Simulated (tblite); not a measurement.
# Geometry relaxation, with input and output: C6H5F9O (part 1 of 2)

System: C6H5F9O, SMILES FCC[C@H](F)C(F)(F)OC(F)(F)C(F)(F)F.
Method: GFN2-xTB geometry optimisation, gas phase (tblite 0.8.0).

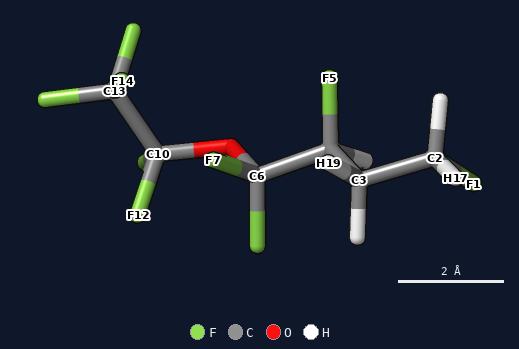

Fig. 1: The input geometry (stick view, seen at a tilt; atoms are numbered from 1 in the order of the input).

Input
```
{"job": {"xc": "GFN2-xTB", "basis": "xTB", "kind": "relax"}, "charge": 0, "multiplicity": 1}
F     -3.857800    -0.901900    -0.270800
C     -3.474900     0.404800    -0.213300
C     -2.045600     0.495000    -0.732100
C     -1.100100    -0.288300     0.137600
F     -1.089200     0.285500     1.391900
C      0.315100    -0.303100    -0.421200
F      0.784900     0.961600    -0.556300
F      0.324900    -0.867800    -1.642900
O      1.195600    -1.049900     0.403500
C      2.548300    -0.768800     0.122400
F      3.206500    -1.947300     0.336000
F      2.702300    -0.521200    -1.207500
C      3.187600     0.343700     0.997300
F      2.635600     1.559000     0.798400
F      3.076300     0.070300     2.313700
F      4.515600     0.480100     0.740000
H     -4.157500     0.995100    -0.810200
H     -3.547400     0.724600     0.836500
H     -1.755900     1.555300    -0.752600
H     -2.021900     0.109500    -1.752400
H     -1.451400    -1.319400     0.281500
```

The first line tells a small driver script what to run in tblite; the rest is the geometry in Å.

Hardware: 1 CPU thread, shared host.

Launched with:
```bash
OMP_NUM_THREADS=1 python <driver script> task.json out
```

Output
```
step      E/eV     max force
  0   -1688.64477    1.851
  1   -1688.79895    0.734
  2   -1688.82457    0.396
  3   -1688.84841    0.396
  4   -1688.87165    0.420
  5   -1688.88684    0.326
  6   -1688.89898    0.286
  7   -1688.90863    0.365
  8   -1688.91613    0.293
  9   -1688.92258    0.196
 10   -1688.92835    0.163
 11   -1688.93377    0.246
 12   -1688.93867    0.237
 13   -1688.94257    0.160
 14   -1688.94544    0.130
 15   -1688.94761    0.113
 16   -1688.94943    0.117
 17   -1688.95116    0.120
 18   -1688.95302    0.114
 19   -1688.95509    0.131
 20   -1688.95728    0.146
 21   -1688.95932    0.105
 22   -1688.96099    0.089
 23   -1688.96224    0.070
 24   -1688.96323    0.073
 25   -1688.96423    0.070
 26   -1688.96531    0.081
 27   -1688.96642    0.089
 28   -1688.96753    0.082
 29   -1688.96870    0.075
 30   -1688.96998    0.071
 31   -1688.97133    0.073
 32   -1688.97271    0.094
 33   -1688.97421    0.117
 34   -1688.97593    0.111
 35   -1688.97774    0.081
 36   -1688.97918    0.072
 37   -1688.98007    0.079
 38   -1688.98072    0.063
 39   -1688.98150    0.068
 40   -1688.98252    0.086
 41   -1688.98173    0.251
 42   -1688.98433    0.080
 43   -1688.98528    0.078
 44   -1688.98738    0.233
 45   -1688.98940    0.077
 46   -1688.99092    0.076
 47   -1688.97774    0.684
 48   -1688.99475    0.072
 49   -1688.99656    0.068
 50   -1688.97801    0.783
 51   -1688.99940    0.072
 52   -1689.00122    0.080
 53   -1688.99018    0.683
 54   -1689.00510    0.089
 55   -1689.00716    0.105
 56   -1689.00871    0.392
 57   -1689.01308    0.124
 58   -1689.01504    0.097
 59   -1689.01972    0.089
 60   -1689.02036    0.086
 61   -1689.02151    0.093
 62   -1689.02236    0.090
 63   -1689.02331    0.078
 64   -1689.02433    0.077
 65   -1689.02565    0.069
 66   -1689.02710    0.083
 67   -1689.02851    0.093
 68   -1689.02971    0.095
 69   -1689.03080    0.098
 70   -1689.03200    0.083
 71   -1689.03334    0.098
 72   -1689.03468    0.122
 73   -1689.03608    0.127
 74   -1689.03777    0.110
 75   -1689.03966    0.075
 76   -1689.04132    0.070
 77   -1689.04246    0.070
 78   -1689.04321    0.060
 79   -1689.04388    0.048
 80   -1689.04444    0.042
 81   -1689.04491    0.054
 82   -1689.04536    0.058
 83   -1689.04582    0.047
 84   -1689.04618    0.042
 85   -1689.04643    0.031
 86   -1689.04643    0.031
 87   -1689.04653    0.028
 88   -1689.04684    0.033
 89   -1689.04697    0.036
 90   -1689.04728    0.037
 91   -1689.04756    0.039
 92   -1689.04791    0.040
 93   -1689.04821    0.049
 94   -1689.04855    0.057
 95   -1689.04898    0.063
 96   -1689.04967    0.064
 97   -1689.05065    0.074
 98   -1689.05183    0.083
 99   -1689.05294    0.092
100   -1689.05391    0.071
101   -1689.05484    0.056
102   -1689.05576    0.082
103   -1689.05673    0.091
104   -1689.05780    0.100
105   -1689.05897    0.094
106   -1689.06004    0.063
107   -1689.06071    0.048
108   -1689.06107    0.050
109   -1689.06133    0.045
110   -1689.06165    0.042
111   -1689.06202    0.037
112   -1689.06234    0.034
113   -1689.06258    0.037
114   -1689.06280    0.037
115   -1689.06306    0.036
116   -1689.06335    0.039
117   -1689.06366    0.049
118   -1689.06401    0.048
119   -1689.06450    0.053
120   -1689.06521    0.066
121   -1689.06603    0.058
122   -1689.06687    0.068
123   -1689.06792    0.088
124   -1689.06931    0.084
125   -1689.07099    0.090
126   -1689.07199    0.129
127   -1689.07322    0.076
128   -1689.07384    0.061
129   -1689.07458    0.063
130   -1689.07512    0.070
131   -1689.07587    0.065
132   -1689.07653    0.054
133   -1689.07715    0.047
134   -1689.07757    0.040
135   -1689.07774    0.061
136   -1689.07806    0.046
137   -1689.07824    0.040
138   -1689.07847    0.028
139   -1689.07860    0.025
140   -1689.07875    0.026
141   -1689.07883    0.023
142   -1689.07891    0.021
143   -1689.07898    0.021
144   -1689.07907    0.020
145   -1689.07915    0.024
146   -1689.07923    0.022
147   -1689.07932    0.018
148   -1689.07942    0.019
149   -1689.07951    0.017
150   -1689.07957    0.016
151   -1689.07963    0.016
152   -1689.07968    0.018
153   -1689.07974    0.015
154   -1689.07979    0.017
155   -1689.07985    0.019
156   -1689.07993    0.023
157   -1689.08003    0.026
158   -1689.08015    0.023
159   -1689.08025    0.019
160   -1689.08033    0.019
161   -1689.08041    0.016
162   -1689.08047    0.014
163   -1689.08051    0.011
164   -1689.08053    0.013
165   -1689.08056    0.014
166   -1689.08059    0.016
167   -1689.08063    0.016
168   -1689.08067    0.015
169   -1689.08073    0.020
170   -1689.08081    0.024
171   -1689.08093    0.027
172   -1689.08107    0.025
173   -1689.08119    0.023
174   -1689.08129    0.022
175   -1689.08138    0.029
176   -1689.08147    0.026
177   -1689.08157    0.018
178   -1689.08168    0.015
179   -1689.08172    0.015
180   -1689.08180    0.022
181   -1689.08189    0.026
182   -1689.08199    0.020
183   -1689.08207    0.023
184   -1689.08211    0.016
185   -1689.08216    0.014
186   -1689.08220    0.015
187   -1689.08224    0.013
188   -1689.08228    0.014
189   -1689.08231    0.013
190   -1689.08234    0.012
191   -1689.08237    0.009
192   -1689.08240    0.011
193   -1689.08242    0.011
194   -1689.08244    0.009
195   -1689.08245    0.008
196   -1689.08247    0.010
197   -1689.08249    0.011
198   -1689.08252    0.013
199   -1689.08255    0.013
200   -1689.08258    0.012
201   -1689.08261    0.013
202   -1689.08266    0.015
203   -1689.08272    0.016
204   -1689.08279    0.018
205   -1689.08286    0.021
206   -1689.08295    0.027
207   -1689.08305    0.034
208   -1689.08318    0.032
209   -1689.08333    0.029
210   -1689.08349    0.024
211   -1689.08365    0.032
212   -1689.08370    0.051
213   -1689.08382    0.054
214   -1689.08397    0.020
215   -1689.08403    0.020
216   -1689.08409    0.019
217   -1689.08414    0.023
218   -1689.08420    0.023
219   -1689.08431    0.018
220   -1689.08440    0.021
221   -1689.08447    0.018
222   -1689.08454    0.023
223   -1689.08468    0.032
224   -1689.08477    0.028
225   -1689.08495    0.042
226   -1689.08510    0.024
227   -1689.08522    0.073
228   -1689.08541    0.038
229   -1689.08563    0.026
230   -1689.08577    0.047
231   -1689.08605    0.033
232   -1689.08626    0.033
233   -1689.08641    0.085
234   -1689.08672    0.037
235   -1689.08691    0.027
236   -1689.08720    0.045
237   -1689.08733    0.025
238   -1689.08747    0.032
239   -1689.08758    0.026
240   -1689.08768    0.023
241   -1689.08779    0.020
242   -1689.08791    0.014
243   -1689.08796    0.015
244   -1689.08803    0.016
245   -1689.08809    0.024
246   -1689.08816    0.017
247   -1689.08821    0.015
248   -1689.08826    0.014
249   -1689.08831    0.015
250   -1689.08835    0.015
251   -1689.08838    0.012
252   -1689.08841    0.011
253   -1689.08845    0.015
254   -1689.08852    0.018
255   -1689.08860    0.019
256   -1689.08866    0.017
257   -1689.08871    0.024
258   -1689.08875    0.014
259   -1689.08879    0.012
260   -1689.08884    0.013
261   -1689.08887    0.014
262   -1689.08892    0.013
263   -1689.08897    0.013
264   -1689.08902    0.017
265   -1689.08908    0.017
266   -1689.08914    0.017
267   -1689.08920    0.019
268   -1689.08925    0.018
269   -1689.08928    0.014
270   -1689.08929    0.013
271   -1689.08930    0.010
272   -1689.08932    0.008
273   -1689.08933    0.010
274   -1689.08935    0.010
275   -1689.08937    0.010
276   -1689.08938    0.012
277   -1689.08940    0.012
278   -1689.08941    0.012
279   -1689.08942    0.012
280   -1689.08944    0.010
281   -1689.08946    0.008
282   -1689.08948    0.010
283   -1689.08949    0.009
284   -1689.08950    0.009
285   -1689.08952    0.007
286   -1689.08953    0.010
287   -1689.08954    0.010
288   -1689.08955    0.010
289   -1689.08957    0.006
290   -1689.08957    0.004
291   -1689.08958    0.005
292   -1689.08958    0.004
```

Trajectory as extended XYZ (Å, eV, eV/Å), 12 frames, from step=0 to step=292
```
21
Properties=species:S:1:pos:R:3:forces:R:3 step=0 energy=-1688.64477
F    -3.8578   -0.9019   -0.2708   -0.3370  -0.2400  -0.0040
C    -3.4749    0.4048   -0.2133    0.3550  -0.0040   0.5060
C    -2.0456    0.4950   -0.7321   -0.2680   0.8310  -0.6200
C    -1.1001   -0.2883    0.1376   -0.2670  -0.3200   0.7640
F    -1.0892    0.2855    1.3919    0.3040  -0.0960  -0.1430
C     0.3151   -0.3031   -0.4212    0.7400  -0.4010   0.5970
F     0.7849    0.9616   -0.5563   -0.3930  -0.4740  -0.2710
F     0.3249   -0.8678   -1.6429   -0.2040   0.2620  -0.0250
O     1.1956   -1.0499    0.4035    0.5130   1.5530  -0.7040
C     2.5483   -0.7688    0.1224   -0.5980  -1.6330  -0.6340
F     3.2065   -1.9473    0.3360   -0.2560   0.9910   0.0810
F     2.7023   -0.5212   -1.2075    0.3150   0.1430   1.0300
C     3.1876    0.3437    0.9973    0.6790   0.9010   0.5610
F     2.6356    1.5590    0.7984    0.4670  -0.8550   0.1980
F     3.0763    0.0703    2.3137   -0.0630  -0.0060  -0.9430
F     4.5156    0.4801    0.7400   -1.0870  -0.2850   0.0500
H    -4.1575    0.9951   -0.8102   -0.2130   0.0750  -0.3000
H    -3.5474    0.7246    0.8365    0.0590  -0.1110  -0.0940
H    -1.7559    1.5553   -0.7526    0.0570  -0.2240   0.0270
H    -2.0219    0.1095   -1.7524    0.0800  -0.0610  -0.0130
H    -1.4514   -1.3194    0.2815    0.1180  -0.0440  -0.0630
21
Properties=species:S:1:pos:R:3:forces:R:3 step=26 energy=-1688.96531
F    -3.9527   -0.9121   -0.2753    0.0450  -0.0210  -0.0070
C    -3.5130    0.3838   -0.1888   -0.0190   0.0040   0.0050
C    -2.0891    0.4958   -0.7194    0.0120  -0.0070  -0.0010
C    -1.0936   -0.2826    0.1367    0.0170  -0.0240  -0.0050
F    -0.9970    0.2681    1.3855   -0.0280   0.0320  -0.0180
C     0.3094   -0.2504   -0.4973    0.0100   0.0030  -0.0450
F     0.6567    1.0007   -0.8658   -0.0030   0.0090   0.0110
F     0.3050   -0.9600   -1.6470   -0.0320  -0.0300  -0.0030
O     1.2117   -0.7661    0.3958    0.0120   0.0380  -0.0030
C     2.5612   -0.7336    0.1309    0.0020   0.0050   0.0340
F     3.0645   -1.9465    0.4024    0.0070   0.0010  -0.0220
F     2.8513   -0.4697   -1.1465   -0.0130   0.0080   0.0390
C     3.2664    0.3165    1.0486   -0.0230  -0.0470  -0.0250
F     2.7338    1.5201    0.8605    0.0680  -0.0060   0.0440
F     3.1131   -0.0126    2.3262    0.0050   0.0210  -0.0200
F     4.5671    0.3871    0.7889   -0.0280   0.0150  -0.0010
H    -4.1900    0.9886   -0.7977   -0.0350   0.0160  -0.0030
H    -3.5864    0.6767    0.8617    0.0510  -0.0120   0.0380
H    -1.7965    1.5463   -0.7282   -0.0180   0.0170  -0.0200
H    -2.0546    0.1008   -1.7357    0.0360   0.0000  -0.0140
H    -1.3762   -1.3339    0.2640   -0.0650  -0.0200   0.0150
21
Properties=species:S:1:pos:R:3:forces:R:3 step=53 energy=-1688.99018
F    -3.8880   -1.0331   -0.3330   -0.0830   0.0390   0.0310
C    -3.5338    0.2808   -0.1503   -0.0580   0.0060   0.0080
C    -2.1671    0.5088   -0.7844   -0.0720   0.0150   0.0250
C    -1.1051   -0.1734    0.0663   -0.0280  -0.0050  -0.0120
F    -0.9975    0.4850    1.2632    0.0040  -0.0250  -0.0310
C     0.2781   -0.1902   -0.6040    0.2320  -0.0030  -0.0680
F     0.4485    0.8443   -1.4770   -0.0100  -0.4900   0.3550
F     0.4128   -1.3194   -1.3485    0.0140   0.5390   0.2740
O     1.2272   -0.1174    0.4097    0.0640  -0.2170  -0.6440
C     2.5055   -0.5053    0.1412    0.0330   0.0400   0.1050
F     2.6501   -1.8507    0.2485   -0.0350   0.4080  -0.0190
F     2.9223   -0.1820   -1.0898   -0.0660  -0.0290   0.0260
C     3.4259    0.2055    1.1833    0.0490   0.0270   0.0690
F     3.1938    1.5213    1.2068    0.0550  -0.3790  -0.0740
F     3.2045   -0.2754    2.4009    0.0430   0.0490  -0.0520
F     4.7071    0.0140    0.8805   -0.1210   0.0510   0.0740
H    -4.3072    0.8996   -0.6129    0.0020  -0.0590  -0.0880
H    -3.5186    0.4612    0.9292    0.0400  -0.0040  -0.0080
H    -1.9447    1.5753   -0.8299   -0.0440  -0.0090  -0.0400
H    -2.1634    0.0857   -1.7909    0.0430   0.0390   0.0330
H    -1.3592   -1.2178    0.2907   -0.0630   0.0080   0.0350
21
Properties=species:S:1:pos:R:3:forces:R:3 step=79 energy=-1689.04388
F    -3.9163   -1.0528   -0.2493    0.0080  -0.0040   0.0100
C    -3.5797    0.2767   -0.2106    0.0210  -0.0060   0.0030
C    -2.1723    0.4656   -0.7679   -0.0020  -0.0100   0.0060
C    -1.1237   -0.1524    0.1565   -0.0010   0.0160   0.0060
F    -1.0179    0.5886    1.3010    0.0050   0.0210   0.0020
C     0.2619   -0.2073   -0.5266   -0.0310  -0.0170  -0.0140
F     0.4184    0.7955   -1.4170   -0.0150   0.0410   0.0100
F     0.3515   -1.3344   -1.2579    0.0080  -0.0270  -0.0220
O     1.2582   -0.1444    0.4263   -0.0310   0.0250   0.0270
C     2.5433   -0.4222    0.0756   -0.0180   0.0090   0.0050
F     2.7529   -1.7493   -0.0162    0.0040  -0.0350  -0.0260
F     2.8966    0.0937   -1.1086    0.0290   0.0090  -0.0100
C     3.4759    0.1501    1.1850   -0.0050  -0.0080   0.0000
F     3.3725    1.4719    1.2518   -0.0340  -0.0090  -0.0070
F     3.1533   -0.3565    2.3674    0.0050   0.0000   0.0360
F     4.7450   -0.1509    0.9356   -0.0070  -0.0100  -0.0060
H    -4.3200    0.8095   -0.8148    0.0360  -0.0100  -0.0200
H    -3.6499    0.5929    0.8340    0.0340   0.0060   0.0200
H    -1.9612    1.5305   -0.8736   -0.0320  -0.0110  -0.0100
H    -2.1041   -0.0128   -1.7462    0.0010  -0.0020  -0.0060
H    -1.3932   -1.1749    0.4549    0.0260   0.0230  -0.0040
```

Cost: the GFN2-xTB geometry optimisation behind this (21 atoms in its input) took 2.9 s on one thread of Arm Neoverse V1. The machine was shared with other jobs, which can slow a run.
